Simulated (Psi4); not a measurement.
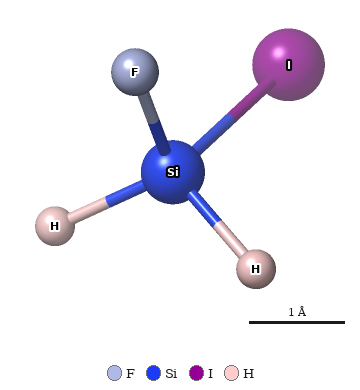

The structure as given in the input (ball-and-stick view, seen at a tilt).

# Energy and gradient calculation of SiH2IF

SiH2IF, computed with TPSSh/def2-TZVPP, RKS (Psi4 1.11).

The run did not end well. The geometry comes from this level: PBE0-D4/def2-TZVP.

### Input file (fh2isi.in)
```
memory 1.6 GB

molecule m {
  0 1
  F     -0.417100    -0.253200     1.547200
  Si     0.136500    -0.141300     0.058300
  I     -1.229900     1.421900    -1.188000
  H      0.040100    -1.472100    -0.573900
  H      1.520200     0.371000     0.115000
  symmetry c1
}

set {
  basis                   def2-TZVPP
  scf_type                df
  diis                    false
  scf_initial_accelerator none
  maxiter                 80
}

e = gradient("tpssh")
print_variables()
```

Command:
```bash
psi4 fh2isi.in fh2isi.out -n 1
```

### The program's output
```
Psi4 1.11 release

gradient() will perform analytic gradient computation.

   => Loading Basis Set <=

    Name: DEF2-TZVPP
    Role: ORBITAL
    Keyword: BASIS

    !!!  WARNING: ECP capability is in beta. Please check occupations closely.  !!!

         ---------------------------------------------------------
                                   SCF
                              RKS Reference
                        1 Threads,   1525 MiB Core
         ---------------------------------------------------------

  ==> Geometry <==

    Molecular point group: c1
    Full point group: C1

    Geometry (in Angstrom), charge = 0, multiplicity = 1:

       Center              X                  Y                   Z               Mass
    ------------   -----------------  -----------------  -----------------  -----------------
         F            0.484644090485    -1.222936371463     2.230558314263    18.998403162730
         SI           1.038244090485    -1.111036371463     0.741658314263    27.976926534650
         I           -0.328155909515     0.452163628537    -0.504641685737   126.904471900000
         H            0.941844090485    -2.441836371463     0.109458314263     1.007825032230
         H            2.421944090485    -0.598736371463     0.798358314263     1.007825032230

  Running in c1 symmetry.

  Rotational constants: A =      0.63275  B =      0.06252  C =      0.05809 [cm^-1]
  Rotational constants: A =  18969.40897  B =   1874.16789  C =   1741.56205 [MHz]
  Nuclear repulsion =  176.635999151572406

  Charge       = 0
  Multiplicity = 1
  Electrons    = 50
  Nalpha       = 25
  Nbeta        = 25

  ==> Algorithm <==

  SCF Algorithm Type is DF.
  DIIS disabled.
  MOM disabled.
  Fractional occupation disabled.
  Guess Type is SAD.
  Energy threshold   = 1.00e-08
  Density threshold  = 1.00e-08
  Integral threshold = 1.00e-12

  ==> Primary Basis <==

  Basis Set: DEF2-TZVPP
    Blend: DEF2-TZVPP
    Number of shells: 53
    Number of basis functions: 151
    Number of Cartesian functions: 173
    Spherical Harmonics?: true
    Max angular momentum: 3

  Core potential: DEF2-TZVPP
    Number of shells: 4
    Number of ECP primitives: 29
    Number of ECP core electrons: 28
    Max angular momentum: 3

  ==> DFT Potential <==

   => LibXC <=

    Version 7.1.2

   => Composite Functional: TPSSH <=

    TPSSh Hyb-GGA Exchange-Correlation Functional

    Deriv               =              1
    GGA                 =           TRUE
    Meta                =           TRUE

    Exchange Hybrid     =           TRUE
    MP2 Hybrid          =          FALSE

   => Exchange Functionals <=

    0.9000   Tao, Perdew, Staroverov & Scuseria

   => Exact (HF) Exchange <=

    0.1000               HF

   => Correlation Functionals <=

    1.0000   Tao, Perdew, Staroverov & Scuseria

   => LibXC Density Thresholds  <==

    XC_HYB_MGGA_XC_TPSSH:  1.00E-15

   => Molecular Quadrature <=

    Radial Scheme          =       TREUTLER
    Pruning Scheme         =           NONE
    Nuclear Scheme         =       TREUTLER

    Blocking Scheme        =         OCTREE
    BS radius alpha        =              1
    Pruning alpha          =              1
    Radial Points          =             75
    Spherical Points       =            302
    Total Points           =         107542
    Total Blocks           =            868
    Max Points             =            256
    Max Functions          =            147
    Weights Tolerance      =       1.00E-15

   => Loading Basis Set <=

    Name: (DEF2-TZVPP AUX)
    Role: JKFIT
    Keyword: DF_BASIS_SCF

  ==> Integral Setup <==

  DFHelper Memory: AOs need 0.082 GiB; user supplied 0.265 GiB.
  SCF_SUBTYPE=INCORE selected. In-core MEM_DF algorithm will be used.
  Using in-core AOs.

  ==> MemDFJK: Density-Fitted J/K Matrices <==

    J tasked:                   Yes
    K tasked:                   Yes
    wK tasked:                   No
    Memory [MiB]:               270
    Algorithm:                 Core
    Schwarz Cutoff:           1E-12
    Mask sparsity (%):       4.0349
    Fitting Condition:        1E-10

   => Auxiliary Basis Set <=

  Basis Set: (DEF2-TZVPP AUX)
    Blend: DEF2-UNIVERSAL-JKFIT
    Number of shells: 121
    Number of basis functions: 459
    Number of Cartesian functions: 597
    Spherical Harmonics?: true
    Max angular momentum: 5

  Cached 100.0% of DFT collocation blocks in 0.853 [GiB].

  Minimum eigenvalue in the overlap matrix is 3.2713231357E-03.
  Reciprocal condition number of the overlap matrix is 6.5797006300E-04.
    Using symmetric orthogonalization.

  ==> Pre-Iterations <==

  SCF Guess: Superposition of Atomic Densities via on-the-fly atomic UHF (no occupation information).

   -------------------------
    Irrep   Nso     Nmo
   -------------------------
     A        151     151
   -------------------------
    Total     151     151
   -------------------------

  ==> Iterations <==

                           Total Energy        Delta E     RMS |[F,P]|

   @DF-RKS iter SAD:  -685.79826790936079   -6.85798e+02   0.00000e+00
   @DF-RKS iter   1:  -688.05166662396209   -2.25340e+00   5.85692e-03
   @DF-RKS iter   2:  -687.98520897166338    6.64577e-02   6.70375e-03
   @DF-RKS iter   3:  -687.85623624443019    1.28973e-01   7.93681e-03
   @DF-RKS iter   4:  -686.68640427026753    1.16983e+00   1.40046e-02
   @DF-RKS iter   5:  -685.77920284258801    9.07201e-01   1.85138e-02
   @DF-RKS iter   6:  -670.99030896444640    1.47889e+01   3.28826e-02
   @DF-RKS iter   7:  -664.50303962882492    6.48727e+00   4.93341e-02
   @DF-RKS iter   8:  -648.88002490422764    1.56230e+01   4.37963e-02
   @DF-RKS iter   9:  -545.11667863375715    1.03763e+02   1.25332e-01
[... 61 lines of further cycles ...]
   @DF-RKS iter  71:  -354.49215043501994   -1.51612e+02   1.03117e-01
   @DF-RKS iter  72:  -202.88048289262812    1.51612e+02   1.61406e-01
   @DF-RKS iter  73:  -354.49215043502011   -1.51612e+02   1.03117e-01
   @DF-RKS iter  74:  -202.88048289262693    1.51612e+02   1.61406e-01
   @DF-RKS iter  75:  -354.49215043501908   -1.51612e+02   1.03117e-01
   @DF-RKS iter  76:  -202.88048289262565    1.51612e+02   1.61406e-01
   @DF-RKS iter  77:  -354.49215043501954   -1.51612e+02   1.03117e-01
   @DF-RKS iter  78:  -202.88048289262613    1.51612e+02   1.61406e-01
   @DF-RKS iter  79:  -354.49215043501766   -1.51612e+02   1.03117e-01
   @DF-RKS iter  80:  -202.88048289262628    1.51612e+02   1.61406e-01

PsiException: Could not converge SCF iterations in 80 iterations.

  Failed to converge.

psi4.driver.p4util.exceptions.SCFConvergenceError: Could not converge SCF iterations in 80 iterations.

Printing out the relevant lines from the Psithon --> Python processed input file:
    core.set_global_option("BASIS", "def2-TZVPP")
    core.set_global_option("SCF_TYPE", "df")
    core.set_global_option("DIIS", "false")
    core.set_global_option("SCF_INITIAL_ACCELERATOR", "none")
    core.set_global_option("MAXITER", 80)
--> e = gradient("tpssh")
    print_variables()

!------------------------------------------------------!
!                                                      !
!  Could not converge SCF iterations in 80 iterations. !
!                                                      !
!------------------------------------------------------!

    Psi4 run time: 0:00:55.33
```

### Outcome

```json
{"quantity": "outcome", "value": "not converged"}
{"quantity": "hardware", "value": "1 thread of Intel Xeon (Granite Rapids), 16 GiB of memory available, shared host"}
{"quantity": "wall time", "value": "56 s"}
{"quantity": "peak memory", "value": "1.1 GiB"}
```

The run did not converge: “Could not converge SCF iterations in 80 iterations.” Its last values are not results.
